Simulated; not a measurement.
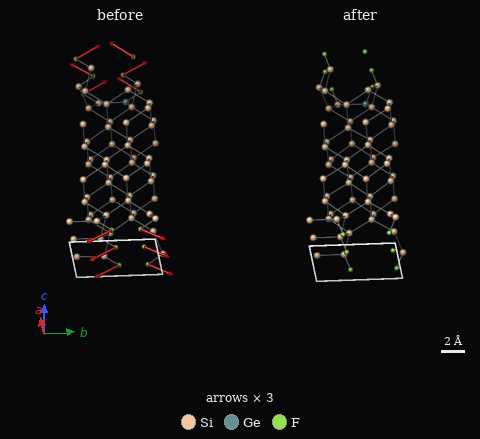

The structure of a slab of composition Si47GeF8 before (left) and after (right) a relaxation, at one scale. The red arrows give the displacements, 3 times their true length.

The picture is a ball-and-stick view of the cell of the calculation, outlined in the plane, without the vacuum (origin shifted), seen from a free direction.

Theory: DFT, PBEsol, PAW, plane waves. Set-up: plane-wave cutoff 420 eV; k-point mesh 3 × 3 × 1; no spin polarisation; atoms relaxed in a fixed cell; force threshold 0.03 eV/Å; at most 80 steps.

**Describe what moved and what it gained.**

The atom that moves furthest relative to the layer's centre is an F atom (0.92 Å at 62° to the normal (−c side)). Largest moves by element: F 0.92 Å, Ge 0.18 Å, Si 0.17 Å. The lattice vectors keep their values. Near-neighbour distances that change, for instance: Si–Si 2.509 → 2.366 Å, F–Ge 1.626 → 1.756 Å, Si–Si 2.474 → 2.352 Å, Ge–Si 2.534 → 2.412 Å. Bond angles that change, for instance: Ge–Si–F 145.1° → 109.8°, Si–Ge–F 143.8° → 109.2°, Si–Si–F 144.5° → 109.9°. After 6 accepted moves (7 points after the start) the energy has fallen by 6.047 eV per cell of the calculation. The largest force component goes from 3.8 to 0.021 eV/Å. 1 step only repeated the SCF at the same geometry. The run took 24 s on 1 × NVIDIA H100 80GB HBM3 with 4 threads of AMD EPYC 7R13 Processor, peak memory 2 GiB.
